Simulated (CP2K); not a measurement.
# Near-edge X-ray absorption of 2-methylpyridine by TDDFT, part 2 of 2

Wanted: line positions and strengths at the N K edge of 2-methylpyridine.

CP2K 2026.2; core excitations of 2-methylpyridine by linear-response TDDFT with core-valence separation.

So far. Step 4 (GW2X correction, N K edge): Against PBEh(45%) in aug-cc-pVDZ, the leading line moves by +4.71 eV, to 399.58 eV. Step 5 (Another functional, N K edge): Against PBEh(45%) in aug-cc-pVDZ, the leading line moves by +4.81 eV, to 399.68 eV; the strength of N7's goes from 0.0505 to 0.0586. The next line of N7 over the strength cut lies 6.14 eV higher, against 4.76.

## 6. Another basis, N K edge

Level of this step: core excitations by linear-response TDDFT with core-valence separation, all-electron GAPW, PBEh(45%) (CP2K).

Changed: basis from aug-cc-pVDZ to 6-31G*.

Input file run.inp:

```
&GLOBAL
  PROJECT mol
  RUN_TYPE ENERGY
  PRINT_LEVEL LOW
  PREFERRED_DIAG_LIBRARY SCALAPACK
&END GLOBAL
&FORCE_EVAL
  &DFT
    BASIS_SET_FILE_NAME EMSL_BASIS_SETS
    POTENTIAL_FILE_NAME POTENTIAL
    AUTO_BASIS RI_XAS MEDIUM
    CHARGE 0
    &MGRID
      CUTOFF 300
      REL_CUTOFF 50
      NGRIDS 5
    &END MGRID
    &QS
      METHOD GAPW
    &END QS
    &POISSON
      PERIODIC NONE
      PSOLVER WAVELET
    &END POISSON
    &SCF
      SCF_GUESS ATOMIC
      EPS_SCF 1.0E-07
      MAX_SCF 60
    &END SCF
    &XC
      &XC_FUNCTIONAL
        &HYB_GGA_XC_PBEH
          _BETA 0.45
        &END HYB_GGA_XC_PBEH
      &END XC_FUNCTIONAL
      &HF
        FRACTION 0.45
        &MEMORY
          MAX_MEMORY 6000
        &END MEMORY
      &END HF
    &END XC
    &XAS_TDP
      &DONOR_STATES
        DEFINE_EXCITED BY_INDEX
        ATOM_LIST 7
        STATE_TYPES 1s
        N_SEARCH 7
        LOCALIZE
      &END DONOR_STATES
      TAMM_DANCOFF T
      N_EXCITED 30
      GRID N 150 200
      &KERNEL
        RI_REGION 3
        &XC_FUNCTIONAL
          &HYB_GGA_XC_PBEH
            _BETA 0.45
          &END HYB_GGA_XC_PBEH
        &END XC_FUNCTIONAL
        &EXACT_EXCHANGE
          FRACTION 0.45
        &END EXACT_EXCHANGE
      &END KERNEL
    &END XAS_TDP
    &LOCALIZE
    &END LOCALIZE
  &END DFT
  &SUBSYS
    &CELL
      ABC 14 14 14
      PERIODIC NONE
    &END CELL
    &TOPOLOGY
      &CENTER_COORDINATES
      &END CENTER_COORDINATES
    &END TOPOLOGY
    &COORD
      C     2.213053   -0.254719    0.156264
      C     0.712514   -0.167159    0.053177
      C     0.059954    1.077575    0.016700
      C    -1.327773    1.120560   -0.087318
      C    -2.034533   -0.083004   -0.149375
      C    -1.306834   -1.272505   -0.103319
      N     0.034542   -1.332008   -0.006217
      H     2.697779    0.258012   -0.687485
      H     2.577058    0.222479    1.077784
      H     2.523183   -1.304974    0.155994
      H     0.642279    1.997940    0.070202
      H    -1.850630    2.076837   -0.118793
      H    -3.120585   -0.102335   -0.231348
      H    -1.820007   -2.236700   -0.146267
    &END COORD
    &KIND C
      BASIS_SET 6-31G*
      POTENTIAL ALL
    &END KIND
    &KIND N
      BASIS_SET 6-31G*
      POTENTIAL ALL
    &END KIND
    &KIND H
      BASIS_SET 6-31G*
      POTENTIAL ALL
    &END KIND
  &END SUBSYS
&END FORCE_EVAL
```

Started as:

```bash
$ OMP_NUM_THREADS=2 cp2k.psmp -i run.inp -o run.out
```

Numbers of over 12 decimals in the logs are rounded to 6 here.

The program printed:

```text
 [... SCF ...]
 Total energy:                                              -287.283246
 [...]
  # Start of calculations for donor state of type 1s for atom   7 of kind N
    The following localized MO(s) have been associated with the donor state(s)
    based on the overlap with the components of a minimal STO basis:
                                             Spin   MO index     overlap(sum)
                                                1          1          0.99666
    The next best overlap for spin 1 is 0.00000 for MO with index    1
    Mulliken population analysis retricted to the associated MO(s) yields:
                                                  Spin  MO index     charge
                                                     1         1      0.997
    Calculations done:
    First singlet XAS excitation energy (eV):                394.885934
  !===========================================================================!
  !     End of TDDFPT driven X-rays absorption spectroscopy calculations      !
  !===========================================================================!
 ENERGY| Total FORCE_EVAL ( QS ) energy [hartree]           -287.283246
```

Run time: 67 s. Hardware: 2 threads of Intel Xeon Platinum 8488C (Sapphire Rapids), shared host; peak memory 1.5 GiB.

Against PBEh(45%) in aug-cc-pVDZ, the leading line moves by +0.02 eV, to 394.89 eV. The next line of N7 over the strength cut lies 6.73 eV higher, against 4.76.

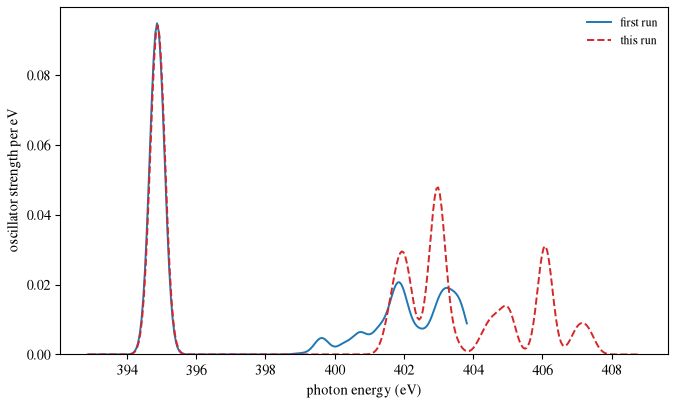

This run beside the first.

## 7. A changed run, N K edge

In this try the input is made faulty on purpose, to show what that does.

Input file run.inp:

```
&GLOBAL
  PROJECT mol
  RUN_TYPE ENERGY
  PRINT_LEVEL LOW
  PREFERRED_DIAG_LIBRARY SCALAPACK
&END GLOBAL
&FORCE_EVAL
  &DFT
    BASIS_SET_FILE_NAME EMSL_BASIS_SETS
    POTENTIAL_FILE_NAME POTENTIAL
    AUTO_BASIS RI_XAS MEDIUM
    CHARGE 0
    &MGRID
      CUTOFF 300
      REL_CUTOFF 50
      NGRIDS 5
    &END MGRID
    &QS
      METHOD GAPW
    &END QS
    &POISSON
      PERIODIC NONE
      PSOLVER WAVELET
    &END POISSON
    &SCF
      SCF_GUESS RESTART
      EPS_SCF 1.0E-07
      MAX_SCF 60
    &END SCF
    &XC
      &XC_FUNCTIONAL
        &HYB_GGA_XC_PBEH
          _BETA 0.45
        &END HYB_GGA_XC_PBEH
      &END XC_FUNCTIONAL
      &HF
        FRACTION 0.45
        &MEMORY
          MAX_MEMORY 6000
        &END MEMORY
      &END HF
    &END XC
    &XAS_TDP
      &DONOR_STATES
        DEFINE_EXCITED BY_INDEX
        ATOM_LIST 7
        STATE_TYPES 1s
        N_SEARCH 7
        LOCALIZE
      &END DONOR_STATES
      TAMM_DANCOFF T
      N_EXCITED 30
      GRID N 10 15
      &KERNEL
        RI_REGION 3
        &XC_FUNCTIONAL
          &HYB_GGA_XC_PBEH
            _BETA 0.45
          &END HYB_GGA_XC_PBEH
        &END XC_FUNCTIONAL
        &EXACT_EXCHANGE
          FRACTION 0.45
        &END EXACT_EXCHANGE
      &END KERNEL
    &END XAS_TDP
    &LOCALIZE
    &END LOCALIZE
  &END DFT
  &SUBSYS
    &CELL
      ABC 14 14 14
      PERIODIC NONE
    &END CELL
    &TOPOLOGY
      &CENTER_COORDINATES
      &END CENTER_COORDINATES
    &END TOPOLOGY
    &COORD
      C     2.213053   -0.254719    0.156264
      C     0.712514   -0.167159    0.053177
      C     0.059954    1.077575    0.016700
      C    -1.327773    1.120560   -0.087318
      C    -2.034533   -0.083004   -0.149375
      C    -1.306834   -1.272505   -0.103319
      N     0.034542   -1.332008   -0.006217
      H     2.697779    0.258012   -0.687485
      H     2.577058    0.222479    1.077784
      H     2.523183   -1.304974    0.155994
      H     0.642279    1.997940    0.070202
      H    -1.850630    2.076837   -0.118793
      H    -3.120585   -0.102335   -0.231348
      H    -1.820007   -2.236700   -0.146267
    &END COORD
    &KIND C
      BASIS_SET aug-cc-pVDZ
      POTENTIAL ALL
    &END KIND
    &KIND N
      BASIS_SET aug-cc-pVDZ
      POTENTIAL ALL
    &END KIND
    &KIND H
      BASIS_SET aug-cc-pVDZ
      POTENTIAL ALL
    &END KIND
  &END SUBSYS
&END FORCE_EVAL
```

The program printed:

```text
 [... SCF ...]
 Total energy:                                              -287.321840
 [...]
  # Start of calculations for donor state of type 1s for atom   7 of kind N
    The following localized MO(s) have been associated with the donor state(s)
    based on the overlap with the components of a minimal STO basis:
                                             Spin   MO index     overlap(sum)
                                                1          1          0.99107
    The next best overlap for spin 1 is 0.00000 for MO with index    1
    Mulliken population analysis retricted to the associated MO(s) yields:
                                                  Spin  MO index     charge
                                                     1         1      0.991
    Calculations done:
    First singlet XAS excitation energy (eV):                394.892407
  !===========================================================================!
  !     End of TDDFPT driven X-rays absorption spectroscopy calculations      !
  !===========================================================================!
 ENERGY| Total FORCE_EVAL ( QS ) energy [hartree]           -287.321840
```

Wall time 34 s (2 threads); peak memory 2.6 GiB.

The input has a fault: the atomic grid of the kernel is far too coarse. Against PBEh(45%) in aug-cc-pVDZ, the leading line moves by +0.02 eV, to 394.89 eV.

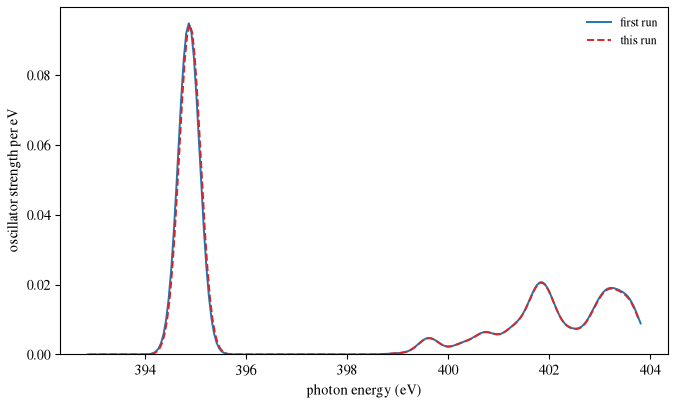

This run beside the first.

## 8. The N K edge level by level

| level | exact exchange (%) | N7 (eV) |
| --- | --- | --- |
| PBEh(45%) | 45 | 394.87 |
| PBEh(60%) | 60 | 399.68 |
| PBEh(45%) + GW2X | 45 | 399.58 |

Leading lines.

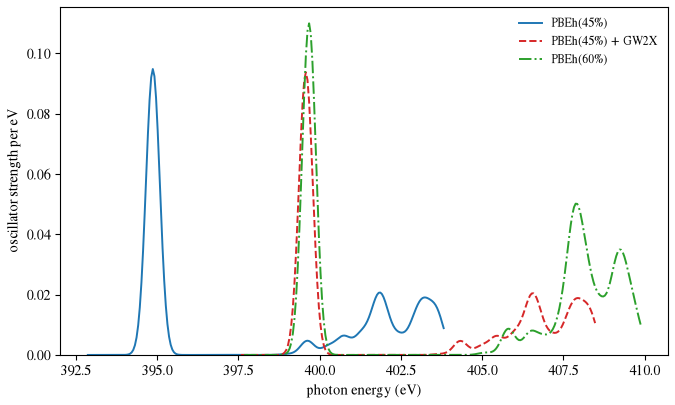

The spectrum at each level.

## 9. Summary of results

| Item | Value |
| --- | --- |
| N 1s ionisation energy, PBEh(45%) + GW2X | N7 405.12 eV |
| N K edge, leading lines, PBEh(45%) + GW2X | N7 399.58 eV |

What this shows: At the N K edge the leading line of N7 moves from 394.9 eV (PBEh(45%)) to 399.7 eV (PBEh(60%)); with GW2X it lies at 399.6 eV (PBEh(45%)). Lines are vertical, at one geometry, with no vibrational structure. GW2X ionisation energies and lines can be off by 1 to 2 eV either way, and a good line position may hide errors that cancel. These values hold no scalar relativity, about 0.2 eV for N 1s. Rydberg lines, and the discretised continuum above threshold, depend on the basis and the box.

[Banner, clock and machine lines of the logs are left out without a mark of their own.]

[Logs are printed without paths, hosts, clocks, repeated set-up lines and the standing remarks that a program may print on its own settings, such as how far it seeks lower states.]

[Hosts, paths, dates, database ids (printed as entryN), source tags and the programs' standing remarks are cut or masked in the printed files.]
